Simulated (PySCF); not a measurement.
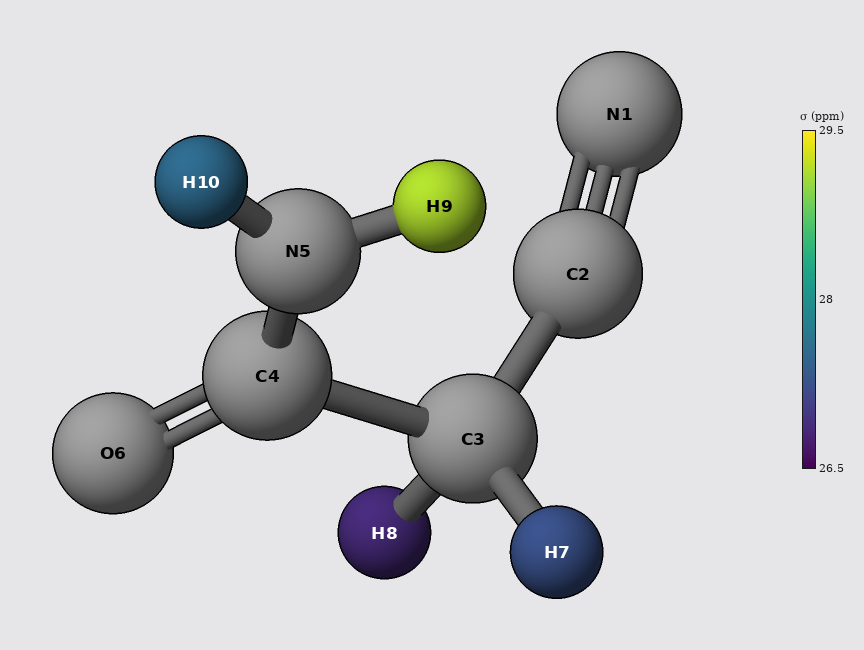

Atoms are coloured by their isotropic NMR shieldings (H only, the others grey). Geometry: a frame of a GFN2-xTB molecular-dynamics simulation, not a minimum. Properties computed with GIAO PBE0/pcSseg-1 NMR shielding, non-relativistic, gas phase (PySCF 2.14.0).

Which H atom is the most shielded (lowest chemical shift)?

Answer. H9 (29.14 ppm).

Which H atom is the least shielded (highest chemical shift)?

Answer. H8 (26.86 ppm).

How wide is the range of H shifts?

Answer. 2.28 ppm.

List the isotropic NMR shieldings of the H atoms.

```
atom  σ (ppm)
  H7    27.26
  H8    26.86
  H9    29.14
 H10    27.53
```

Cost: the PBE0/pcSseg-1 NMR shielding run behind this (10 atoms in its input) took 20 s of wall time on one thread (processor not recorded).
